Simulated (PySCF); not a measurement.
## Electronic structure of C₆H₇N₂ (SMILES C#CC[n+]1cc[nH]c1) (charge +1) in real space

```xyz
15

C    -1.8677    2.4955   -0.1865
C    -1.7272    1.3081   -0.1717
C    -1.5284   -0.1328   -0.1535
N    -0.1164   -0.4432   -0.0150
C     0.5476   -0.5971    1.1645
C     1.8600   -0.8087    0.8677
N     1.9646   -0.7739   -0.4887
C     0.7588   -0.5489   -1.0059
H    -2.0209    3.5346   -0.2017
H    -1.9056   -0.5672   -1.0841
H    -2.0713   -0.5676    0.6906
H     0.0555   -0.5484    2.1150
H     2.6976   -0.9771    1.5139
H     2.8196   -0.8996   -1.0151
H     0.5295   -0.4660   -2.0513
```

Geometry: GFN2-xTB.

Method: PBE0/pcSseg-1, SCF density, gas phase, non-relativistic in PySCF 2.14.0.

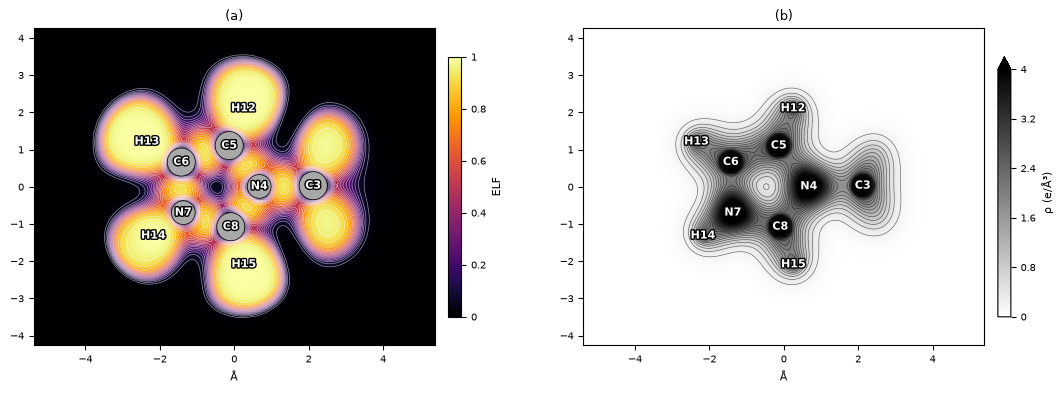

Figure 1. (a) electron localisation function; (b) total electron density on the plane of atoms C5, C6 and H13. Grey discs cover the atomic cores in the ELF map.

Q: Interpret the plot.

A: The plane passes through C, N and H nuclei.
C–N (1.33 Å): the density is about 2.5 e/Å³ at the midpoint; the ELF peaks at about 0.90 between the atoms (localised, covalent bonding).
N–H (1.01 Å): ρ is about 3 e/Å³ halfway; the ELF climbs to about 1 towards the hydrogen, as it does in any bond to H; an ordinary covalent bond to hydrogen.
C–C (1.36 Å): the density is about 2.2 e/Å³ at the midpoint; the ELF peaks at about 0.95 between the atoms (localised, covalent bonding).
C–N (1.45 Å): ρ at the midpoint is about 1.9 e/Å³; the ELF peaks at about 0.95 between the atoms; a shared electron pair.
C–H (1.07 Å): ρ is about 2.1 e/Å³ halfway; the ELF climbs to about 1 towards the hydrogen; a covalent bond by its length.

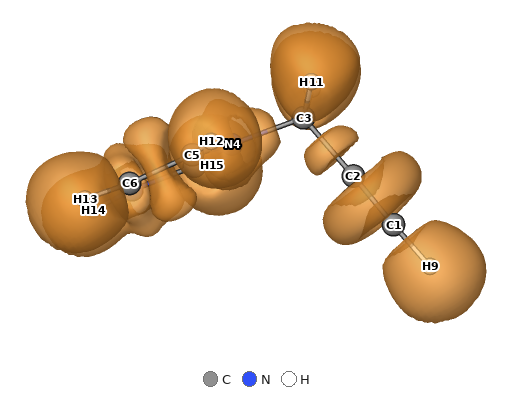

Figure 2. Isosurface of the electron localisation function at 0.75 (orange), seen from one side. Only the valence region is drawn (cores and ρ < 0.01 e/Å³ removed).

Q: Identify the bonds, lone pairs and shells in this picture.

A: The surface consists of three regions between bonded C–C atoms (shared pairs), seven regions around hydrogen nuclei and one region on N in which the atom's valence shell and bonds are merged. Along the contacts the grid gives the following. C–C (1.20 Å): the ELF peaks at about 0.85 between the atoms: a short, multiple covalent bond.

Cost: the PBE0/pcSseg-1 NMR shielding run behind this (15 atoms in its input) took 79 s (wall time) on one thread (processor not recorded).
